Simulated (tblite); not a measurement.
## C6H12: molecular dynamics (part 1 of 2)

System: C6H12.
Method: GFN2-xTB Langevin dynamics, gas phase (tblite 0.8.0).

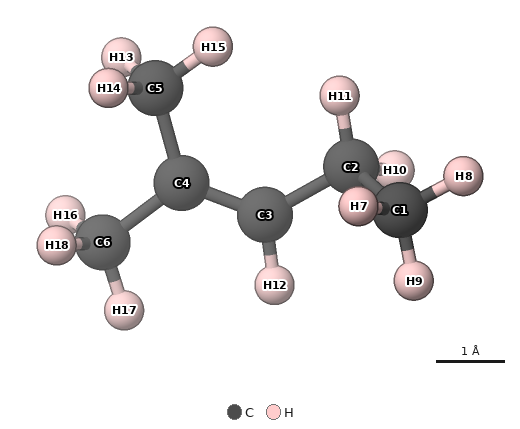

**Figure 1.** The structure as given in the input (ball-and-stick view, seen at a tilt; atoms are numbered from 1 in the order of the input).

## Input file
```
{"job": {"dt": 1.5, "steps": 5000, "equilibration": 400, "friction": 0.005, "h_mass": 4.0, "temperature": 400, "xc": "GFN2-xTB", "basis": "xTB", "kind": "md"}, "charge": 0, "multiplicity": 1}
C      2.553980    -0.099674     0.416206
C      1.474224     0.284112    -0.596001
C      0.235707    -0.530882    -0.386300
C     -0.985913    -0.116392    -0.075407
C     -1.399856     1.311885     0.120456
C     -2.111871    -1.094806     0.104999
H      2.207669     0.095702     1.428685
H      3.461888     0.474191     0.243311
H      2.793873    -1.157710     0.334959
H      1.852317     0.093974    -1.605377
H      1.268301     1.350915    -0.515518
H      0.400263    -1.596580    -0.496326
H     -2.163404     1.579411    -0.610121
H     -1.834318     1.438361     1.112000
H     -0.570147     2.003308     0.018536
H     -2.914155    -0.881243    -0.601168
H     -1.776831    -2.117142    -0.049001
H     -2.526763    -1.012159     1.109440
```

The first line tells a small driver script what to run in tblite; the rest is the geometry in Å.

Launched with:
```bash
OMP_NUM_THREADS=1 python <driver script> task.json out
```

## Log
```
t/fs     T/K   E - E0/eV
     0.0    523.9    -0.0000
   337.5    478.8     0.7619
   675.0    374.4     0.7933
  1012.5    527.7     0.5309
  1350.0    427.5     1.0136
  1687.5    474.9     0.4798
  2025.0    378.1     0.9316
  2362.5    362.3     1.1957
  2700.0    547.4     0.7223
  3037.5    374.6     0.8719
  3375.0    447.4     0.9291
  3712.5    532.3     1.0189
  4050.0    452.7     0.9095
  4387.5    193.6     0.7238
  4725.0    317.3     0.7914
  5062.5    313.7     1.0849
  5400.0    395.4     1.1122
  5737.5    489.8     0.5818
  6075.0    419.8     0.5622
  6412.5    433.9     0.7048
  6750.0    401.0     0.5422
  7087.5    301.6     0.7804
  7425.0    430.1     0.6841
  7762.5    340.5     0.9019
  8100.0    459.3     0.6848
```

## Trajectory as extended XYZ (Å, eV, eV/Å), 25 frames, from step=0 to step=5400
```
18
Properties=species:S:1:pos:R:3:forces:R:3 step=0 time_fs=0.0 energy=-515.50452 temperature=523.9
C     2.5540   -0.0997    0.4162    0.0010  -0.0020   0.0010
C     1.4742    0.2841   -0.5960    0.0010   0.0020  -0.0010
C     0.2357   -0.5309   -0.3863    0.0010  -0.0010  -0.0010
C    -0.9859   -0.1164   -0.0754    0.0010   0.0000  -0.0010
C    -1.3999    1.3119    0.1205    0.0000   0.0000   0.0010
C    -2.1119   -1.0948    0.1050    0.0000   0.0010   0.0000
H     2.2077    0.0957    1.4287   -0.0010   0.0010   0.0020
H     3.4619    0.4742    0.2433   -0.0010   0.0000   0.0000
H     2.7939   -1.1577    0.3350    0.0010   0.0000   0.0010
H     1.8523    0.0940   -1.6054    0.0010  -0.0020  -0.0020
H     1.2683    1.3509   -0.5155   -0.0020   0.0030  -0.0010
H     0.4003   -1.5966   -0.4963    0.0000  -0.0030  -0.0010
H    -2.1634    1.5794   -0.6101    0.0010   0.0010  -0.0010
H    -1.8343    1.4384    1.1120   -0.0010  -0.0020   0.0010
H    -0.5701    2.0033    0.0185    0.0000   0.0010   0.0010
H    -2.9142   -0.8812   -0.6012    0.0000   0.0000   0.0000
H    -1.7768   -2.1171   -0.0490   -0.0010   0.0010   0.0000
H    -2.5268   -1.0122    1.1094    0.0000   0.0000   0.0010
18
Properties=species:S:1:pos:R:3:forces:R:3 step=225 time_fs=337.5 energy=-514.74261 temperature=478.8
C     2.1997   -0.5632    0.8297   -1.8980  -0.8180  -0.1950
C     1.6909   -0.0357   -0.5494    1.0390   0.2960   0.8050
C     0.3321   -0.5440   -0.9123   -1.4980   1.4280   0.7750
C    -0.9054   -0.2072   -0.4624    3.7500   1.9510   1.4010
C    -1.0906    0.9164    0.5229    0.8410  -2.1650   2.1970
C    -2.0488   -0.9043   -0.8981   -2.7910  -1.8270  -1.1390
H     1.7025   -0.0477    1.6521   -0.1900   0.0160  -0.1000
H     3.2492   -0.4827    1.0480    0.3380  -0.1350  -0.5570
H     1.8224   -1.6184    0.8420    0.8020   0.6730   0.3730
H     2.3880   -0.4033   -1.2798    0.3170  -0.4360  -0.5330
H     1.8754    1.0437   -0.5661   -0.7080   0.1530   0.0330
H     0.2613   -1.1493   -1.7678    0.5150  -1.2020  -0.6850
H    -1.7782    1.6387    0.2678   -1.1430   1.6200  -1.2780
H    -1.5677    0.5321    1.4775    0.7010  -0.0390  -0.6610
H    -0.1213    1.3299    0.7922   -0.2230   0.1900  -0.0710
H    -2.5536   -0.3426   -1.6954   -0.1010  -0.1760  -0.0070
H    -1.7330   -1.8789   -1.2928   -0.3580   0.1420  -0.1640
H    -2.8288   -1.1156   -0.1336    0.6100   0.3290  -0.1950
18
Properties=species:S:1:pos:R:3:forces:R:3 step=450 time_fs=675.0 energy=-514.71117 temperature=374.4
C     0.4783   -2.7965    1.0345    0.6540   0.7260   1.6340
C     0.7462   -1.7786   -0.0917    0.4330  -1.5980   0.4390
C    -0.5815   -1.3865   -0.6111    0.7780  -1.9870  -1.0250
C    -1.2780   -0.3434   -0.2894   -2.2610   0.4620  -0.0890
C    -0.7928    0.8562    0.3661   -2.1890   1.3460   1.0380
C    -2.7504   -0.3872   -0.6523    0.1620   0.9560  -0.4260
H     0.2225   -2.3664    2.0195   -0.4870   0.7060  -0.6370
H     1.2890   -3.4017    1.3909    1.0410  -0.4180  -0.7810
H    -0.2969   -3.4317    0.7819   -1.5410  -1.3160  -0.6080
H     1.3747   -2.2868   -0.8411   -0.2260   0.3310   0.0700
H     1.3003   -1.0376    0.4189    0.5790   1.2550  -0.1330
H    -1.0748   -2.1552   -1.2458    0.4400   0.3170   0.6760
H    -1.3945    0.9989    1.3045    0.8280   0.0430  -0.5400
H     0.2199    0.8252    0.5104    2.3960  -0.2870   0.9470
H    -0.9250    1.7629   -0.2209   -0.5360   0.0260  -0.3120
H    -2.8412    0.2224   -1.5628   -0.3930  -0.3890   0.0440
H    -3.0246   -1.4118   -0.7971   -0.2580  -0.3770  -0.5060
H    -3.4750    0.0093    0.0639    0.5790   0.2040   0.2080
18
Properties=species:S:1:pos:R:3:forces:R:3 step=675 time_fs=1012.5 energy=-514.97359 temperature=527.7
C    -0.2812   -3.1836    1.9506    0.4210  -1.3560  -1.1270
C     0.3251   -2.6368    0.6801    0.6530   1.1260  -0.7940
C    -0.6799   -2.0457   -0.2867    0.6110  -0.2860   1.4260
C    -1.4040   -0.9787   -0.0026   -1.0450   0.8780  -0.8050
C    -1.2231   -0.0425    1.1666   -1.4260   0.2070  -0.0050
C    -2.4483   -0.6191   -1.0758   -0.5170  -0.5820   1.4000
H    -0.7556   -2.4239    2.5178   -0.3550   0.2190   0.5760
H     0.5593   -3.6817    2.4454   -0.5310   0.1720   0.5170
H    -0.9718   -3.9642    1.5719    0.0060   0.4310   0.8430
H     0.8525   -3.4550    0.2243    0.2030  -0.4080  -0.5470
H     1.1107   -1.8822    0.8923   -0.3840  -0.1060   0.1140
H    -0.8771   -2.5781   -1.1867    0.0220  -0.3450  -0.3850
H    -1.8228   -0.2341    2.0948    0.5360  -0.5870  -0.7860
H    -0.1835   -0.0206    1.4068    0.5090   0.2700   0.3310
H    -1.6219    0.9446    0.8897    0.5760  -0.1030  -0.2000
H    -2.0939   -0.0604   -1.9120    0.4080   0.5380  -0.2100
H    -2.8391   -1.5468   -1.4388    0.0230  -0.7410  -0.5990
H    -3.3537   -0.1812   -0.6610    0.2870   0.6730   0.2500
18
Properties=species:S:1:pos:R:3:forces:R:3 step=900 time_fs=1350.0 energy=-514.49091 temperature=427.5
C     0.2545   -3.9123    2.3294   -0.7400  -0.7140  -0.7110
C     0.5179   -2.5780    1.6225   -1.8340   1.5240   0.3250
C    -0.3152   -2.3111    0.3908    0.1660  -0.1260  -1.6760
C    -0.9894   -1.2331   -0.0486   -0.9480  -1.4230   0.0660
C    -1.6373   -0.1983    0.8517    0.0850   0.3170  -0.4270
C    -1.5082   -1.0836   -1.4980   -0.6180   0.7060   0.6190
H     0.3774   -3.9074    3.3873    0.5200   0.5550   0.7890
H     0.9395   -4.6517    1.9411    0.0550  -0.3260  -0.1790
H    -0.7835   -4.3342    2.2425    0.7530   0.7090  -0.5560
H     1.5266   -2.4783    1.1796   -0.1690  -0.0790   1.0910
H     0.1922   -1.7361    2.3059    1.0780  -0.7460  -0.3240
H    -0.0661   -3.0403   -0.3923   -0.0780   0.1760   0.0590
H    -2.3205   -0.5279    1.6830    0.6530  -0.1130  -1.1490
H    -0.8073    0.3048    1.3154    0.1100   0.6570   0.3890
H    -2.1634    0.4837    0.1479    0.2070  -0.1540   1.0270
H    -1.0224   -0.1975   -2.0092   -0.8110  -0.5680   0.9030
H    -1.3497   -1.8771   -2.2258    0.0780  -0.4230   0.6100
H    -2.6344   -0.9454   -1.3331    1.4930   0.0280  -0.8570
18
Properties=species:S:1:pos:R:3:forces:R:3 step=1125 time_fs=1687.5 energy=-515.02472 temperature=474.9
C     0.5826   -3.7790    1.5168    0.4590  -0.7920  -0.7610
C     1.0420   -2.4191    1.0900    0.1880   0.3160  -1.4630
C     0.5493   -2.1893   -0.3209    1.0250   0.4620   0.9870
C    -0.5200   -1.4989   -0.6319   -0.8400   0.7170  -0.5460
C    -1.4925   -0.9723    0.3997   -0.1440  -1.0500  -0.7970
C    -0.8390   -1.2237   -2.0798   -0.8500  -0.6070  -0.7930
H     0.4960   -3.6820    2.5708   -0.1340  -0.9730   0.8740
H     1.3220   -4.5329    1.1597   -0.6600   0.3120   0.6480
H    -0.3706   -3.9887    1.0306   -0.0100  -0.1660   0.3890
H     2.1315   -2.3360    1.1849   -0.1990   0.1000  -0.2170
H     0.5771   -1.6825    1.7074   -0.0360   0.5270   0.5640
H     1.1554   -2.5268   -1.1129    0.7450  -0.4640  -0.6460
H    -2.2489   -1.7592    0.6457    0.4450   0.7820  -0.2630
H    -0.9457   -0.7407    1.2794    0.1590   0.2550   0.8290
H    -1.9403   -0.0751    0.0216   -0.5390   0.2590  -0.0590
H    -1.3772   -0.2957   -2.2372    0.0760   0.3520   0.3310
H     0.0113   -1.2055   -2.7906   -0.2840  -0.2610   0.7680
H    -1.5709   -1.9871   -2.4424    0.5980   0.2310   0.1560
18
Properties=species:S:1:pos:R:3:forces:R:3 step=1350 time_fs=2025.0 energy=-514.57287 temperature=378.1
C     1.7301   -3.8218    1.4436    1.4420   0.0330  -0.2030
C     1.3993   -2.4277    0.8075    1.1380   0.3860   2.2470
C     0.5506   -2.4959   -0.3781    0.4510  -1.9330  -0.9110
C    -0.4531   -1.7283   -0.7390    0.6360   0.6920   3.5140
C    -0.8840   -0.5436    0.1275    1.2500  -0.6590  -1.0540
C    -1.3682   -1.8432   -1.8005   -2.4910   0.7090  -2.3790
H     2.4427   -3.7063    2.3286   -1.4310   0.0160  -0.7930
H     2.3465   -4.4333    0.7595   -0.2800   0.3660  -0.1540
H     0.8658   -4.4618    1.6505    0.1080   0.6780   0.3330
H     2.3558   -1.9511    0.5090   -0.1380  -0.2910   0.1830
H     1.0211   -1.7835    1.6478   -0.0580  -0.4440  -0.8120
H     0.9206   -3.3740   -0.9650   -0.8420   0.7730  -0.0620
H    -1.0675   -0.8362    1.1100   -0.4880  -0.5180   1.5760
H    -0.1053    0.1869    0.1624    0.4350   0.6390  -0.0940
H    -1.7479   -0.1756   -0.3479   -0.9100   0.9070  -0.0320
H    -1.0597   -1.0498   -2.4810   -0.6650   0.5720  -0.3370
H    -1.2592   -2.6932   -2.4053   -0.0600  -1.6390  -0.5170
H    -2.4854   -1.7040   -1.5012    1.9040  -0.2880  -0.5040
18
Properties=species:S:1:pos:R:3:forces:R:3 step=1575 time_fs=2362.5 energy=-514.30882 temperature=362.3
C     1.5004   -3.6557    1.0087   -1.2990  -3.3770  -1.5190
C     0.9066   -2.3813    0.6064   -0.1550   0.6540  -1.5460
C     0.2936   -2.4331   -0.7670    0.4050  -0.6640  -1.3760
C    -0.5508   -1.5264   -1.2640    1.1720   0.6660   1.6290
C    -0.6764   -0.3432   -0.3799   -1.2460   2.4670  -2.2830
C    -1.1326   -1.4523   -2.6240   -0.3620   0.5090   0.6060
H     2.4157   -3.6084    1.4808    1.6570   0.1930   1.1320
H     1.6074   -4.4134    0.1609    0.2360   1.1770   0.5300
H     0.7477   -4.1722    1.5903    0.1590  -0.2430   0.7650
H     1.5916   -1.5731    0.6961    1.3240   0.7080  -0.5390
H     0.2110   -2.0944    1.3292   -1.7280   0.0980   1.1460
H     0.7037   -3.2358   -1.4262   -0.6250   0.4460   0.6440
H    -1.6496   -0.0888   -0.0305   -1.1670  -0.4930   0.5240
H    -0.0252   -0.3433    0.4370    0.8440   0.4190   0.6430
H    -0.5482    0.5597   -1.0776    0.6110  -0.8360   0.9520
H    -0.7519   -0.6198   -3.2491   -0.1000  -0.6240   0.4630
H    -0.8717   -2.4092   -2.9498    0.1550  -1.2450  -1.6750
H    -2.2220   -1.3802   -2.5551    0.1200   0.1440  -0.0960
18
Properties=species:S:1:pos:R:3:forces:R:3 step=1800 time_fs=2700.0 energy=-514.78221 temperature=547.4
C     1.2125   -3.0037    0.5553   -0.4220   0.6220   1.9300
C    -0.2879   -3.1324    0.3075   -0.3930   0.7640  -0.2370
C    -0.6267   -2.8097   -1.1211   -0.5280   2.5300  -0.0360
C    -1.0112   -1.5800   -1.5755   -0.1150  -1.5750   0.2540
C    -1.4792   -0.3303   -0.8642    2.6170  -0.5370   2.1180
C    -1.0735   -1.2094   -3.0184    0.8030  -2.0190  -1.8200
H     1.4444   -1.9197    0.6694    0.1710  -0.8920  -0.1430
H     1.7278   -3.4284   -0.2611    0.7910  -0.3610  -0.6360
H     1.4691   -3.5444    1.5246   -0.1120   0.7460  -1.2240
H    -0.8179   -2.4407    0.9566   -0.0970   0.1020   0.1850
H    -0.5969   -4.1181    0.5703   -0.3200  -0.8750  -0.0030
H    -0.4391   -3.5726   -1.8386    0.2950  -0.3090  -0.4060
H    -1.8993   -0.4522    0.1357   -0.1900  -0.5130  -0.0960
H    -0.4977    0.2206   -0.6149   -1.4910  -0.0500  -0.7560
H    -2.1822    0.1885   -1.4574   -0.2010   0.7380  -0.4870
H    -0.5015   -0.3257   -3.1818    0.3890   0.6840  -0.0840
H    -0.7450   -1.9497   -3.8238    0.2620   0.3370   1.4260
H    -2.0592   -1.0531   -3.3553   -1.4590   0.6070   0.0140
18
Properties=species:S:1:pos:R:3:forces:R:3 step=2025 time_fs=3037.5 energy=-514.63266 temperature=374.6
C     0.5801   -3.1459    0.5093    0.0710  -0.0600   1.6360
C    -0.1826   -3.7955   -0.6283    0.2060   2.6180  -1.0360
C    -0.9312   -2.6612   -1.4423    0.0900  -1.2310   2.9640
C    -1.7772   -1.7045   -1.0400    1.5460  -1.4170  -1.5980
C    -2.3577   -1.4321    0.2662   -0.2950   1.6930   0.6040
C    -2.3194   -0.8970   -2.1454   -0.4590   2.0890  -0.6240
H     0.8972   -3.8372    1.3550   -0.4130   0.5930  -1.1870
H    -0.0108   -2.3459    0.9558   -0.1740  -0.3180   0.2180
H     1.4474   -2.6284    0.1519    0.6540  -0.0280  -0.2980
H    -0.8714   -4.5133   -0.2504   -0.3560  -0.6650  -0.0800
H     0.5712   -4.1348   -1.3500   -0.5050  -0.7470   0.3270
H    -0.7079   -2.7535   -2.4437    0.3310   0.0440  -1.8670
H    -2.9323   -2.3096    0.5282    0.0950   0.0910   0.8480
H    -1.6341   -1.0149    1.0198   -0.7150  -0.9860  -0.4610
H    -3.0310   -0.5806    0.0411   -0.1270  -0.4750   0.7150
H    -2.1174    0.2054   -2.0306   -0.2840  -0.8030   0.2920
H    -1.8567   -1.1260   -3.0816    0.1760  -0.3820  -0.6120
H    -3.4033   -1.0101   -2.2652    0.1600  -0.0160   0.1580
18
Properties=species:S:1:pos:R:3:forces:R:3 step=2250 time_fs=3375.0 energy=-514.57537 temperature=447.4
C     0.7875   -3.6752    0.6901    2.2610  -0.7140  -1.5130
C    -0.6244   -3.4398    0.4299   -3.3920  -0.0690  -3.3240
C    -0.9133   -2.3517   -0.6269    1.9340  -0.5830   1.1380
C    -1.6888   -1.3061   -0.4776   -1.4340   1.7430   0.8030
C    -2.8175   -1.1185    0.5939    0.5400  -0.4180  -1.5360
C    -1.6833   -0.1535   -1.4936   -0.4570  -0.7790   2.6450
H     0.7928   -4.4918    1.3579    0.6020  -0.7900   1.0650
H     1.1965   -2.7853    1.1168    0.5990   0.3400   0.3410
H     1.4845   -4.0131   -0.2018   -1.6220   0.8420   1.2950
H    -1.1909   -3.1560    1.2956   -0.0250  -0.1600   0.6590
H    -1.1382   -4.3489   -0.0457    0.6560   0.6160   0.8760
H    -0.1230   -2.3495   -1.3821   -0.5080   0.0370  -0.1180
H    -3.5764   -1.8383    0.2434   -0.1160   0.5820   0.4720
H    -2.5383   -1.3627    1.5975    0.4000  -0.3880   0.3920
H    -3.1956   -0.0828    0.6405    0.1190  -0.6300  -0.4450
H    -1.7427    0.7857   -0.9024   -0.1570  -0.5450  -0.9780
H    -0.8118   -0.2571   -2.0340    2.0000   0.3560  -1.0690
H    -2.4607   -0.3866   -2.1597   -1.3980   0.5600  -0.7030
18
Properties=species:S:1:pos:R:3:forces:R:3 step=2475 time_fs=3712.5 energy=-514.48562 temperature=532.3
C     0.5903   -3.9176    0.2584    2.2320   0.1870   1.4060
C    -0.4419   -2.8586    0.2927   -1.6990   0.3480  -1.7340
C     0.0013   -1.5280   -0.2439    2.2120  -0.7340  -1.4670
C    -0.6015   -0.3674   -0.1816   -1.1580   1.7990  -0.5220
C    -1.8077   -0.1001    0.7130    0.0140  -0.6550  -1.0190
C    -0.0847    0.7240   -1.1630    2.9020  -3.6760   0.7320
H     0.2342   -4.8999    0.3997   -0.7890  -0.9970   0.7480
H     1.4263   -3.7229    1.0199   -1.1670  -0.2190  -0.8050
H     1.0837   -4.0059   -0.6716    0.5400   0.4700  -1.2560
H    -0.9234   -2.7725    1.2339    0.0210   0.2540   1.2780
H    -1.3477   -3.1989   -0.3423    1.1880   0.3930   0.2810
H     0.9611   -1.4543   -0.9353   -1.8110  -1.0040   1.3620
H    -2.7637   -0.3378    0.1970    0.5810   0.0900   0.1360
H    -1.7432   -0.7638    1.5770   -0.0450   0.3660   0.0140
H    -1.8482    0.9395    0.9813    0.0570   0.2820   0.3070
H    -0.1579    1.6983   -0.8950   -0.8780   2.6090   0.8620
H     1.0712    0.5262   -1.1516   -1.6280   0.4960  -0.1940
H    -0.3511    0.5342   -2.1877   -0.5710  -0.0090  -0.1310
18
Properties=species:S:1:pos:R:3:forces:R:3 step=2700 time_fs=4050.0 energy=-514.59506 temperature=452.7
C    -0.5765   -3.7268   -1.0763    1.0460   1.4780   0.4200
C     0.5854   -3.1636   -0.2026    1.1770   0.2520   0.4410
C     0.7515   -1.7015   -0.4223   -0.3210   2.1570  -0.5360
C    -0.1911   -0.7801   -0.0901    1.8120  -0.6300   0.4940
C    -1.4713   -1.0668    0.6617    0.5530  -2.1210  -2.8830
C     0.0432    0.6511   -0.3643   -1.1820   0.8040  -0.7460
H    -0.7523   -4.7122   -0.7338   -0.5070  -0.9130   0.0310
H    -0.2417   -3.7317   -2.1400   -0.5990   0.1390   0.8500
H    -1.4482   -3.0457   -0.8651    0.8400  -1.1860  -0.7770
H     1.6217   -3.5814   -0.4045   -1.4250  -0.2520   0.0910
H     0.4110   -3.2329    0.9082   -0.1710  -0.6120  -0.9570
H     1.6911   -1.3217   -0.9524   -1.4410  -0.6170   0.7070
H    -1.3415   -1.9327    1.2820    0.1220  -0.1500   0.7460
H    -1.8999   -0.2513    1.1694   -0.4680   0.7260   0.1600
H    -2.0526   -1.5103   -0.2191   -0.4740   1.1390   1.3690
H    -0.1776    1.2848    0.4603   -0.4780   0.3170   1.0130
H     0.9949    0.9571   -0.6631    1.9210  -0.2590  -0.4430
H    -0.5798    1.0243   -1.1861   -0.4040  -0.2720   0.0210
```

Run time: the tblite run behind this (18 atoms in its input) took 33 s of wall time on one thread of AMD EPYC 7B13, with a peak memory of 0.52 GiB. The host was shared with other jobs, which can slow a run.
